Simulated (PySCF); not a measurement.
```yaml
atoms:
  - { symbol: Al, position_ang: [0.2341, 1.5701, -0.0688] }
  - { symbol: Cl, position_ang: [2.1174, 2.2851, -0.5904] }
  - { symbol: Cl, position_ang: [-1.3914, 2.7992, 0.3567] }
  - { symbol: Cl, position_ang: [0.4417, -0.0114, 1.5587] }
  - { symbol: Al, position_ang: [-0.1980, -1.5901, 0.0481] }
  - { symbol: Cl, position_ang: [-2.0849, -2.2939, 0.5744] }
  - { symbol: Cl, position_ang: [1.4154, -2.8342, -0.3809] }
  - { symbol: Cl, position_ang: [-0.3960, -0.0105, -1.5815] }
```

Geometry: PBE0-D3(BJ)/def2-SVP.

Computed with PySCF, PBE0/pcSseg-1 Al:pcSseg-2, SCF density, gas phase, non-relativistic.

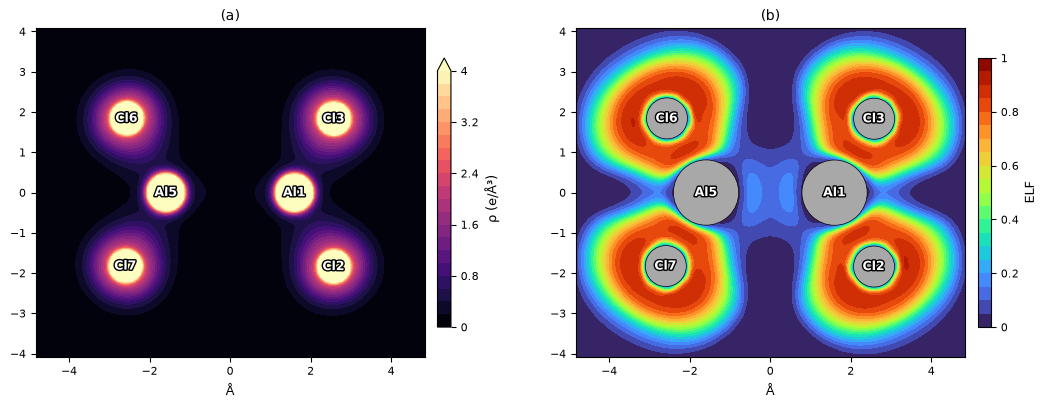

Al₂Cl₆ ((Cl2Al-mu-Cl)2). (a) electron density; (b) ELF on the plane of atoms Cl2, Al1 and Cl3. Grey discs cover the atomic cores in the ELF map.

Describe what can be read from this map.

Atoms in the plane: Al and Cl. Al–Cl (2.08 Å): ρ at the midpoint is about 0.8 e/Å³; the ELF peaks at about 0.85 in the valence shell of Cl, 0.9 Å from its nucleus, and is about 0.85 at the midpoint. The ELF also peaks beside Cl2, Cl7, Cl6 and Cl3, away from the bonds: lone-pair regions.

Time and hardware: the PBE0/pcSseg-1 Al:pcSseg-2 NMR shielding run behind this (8 atoms in its input) needed 2.4 min on one thread of AMD EPYC, with a peak memory of 1.3 GiB. The host was shared, so the time is rough.
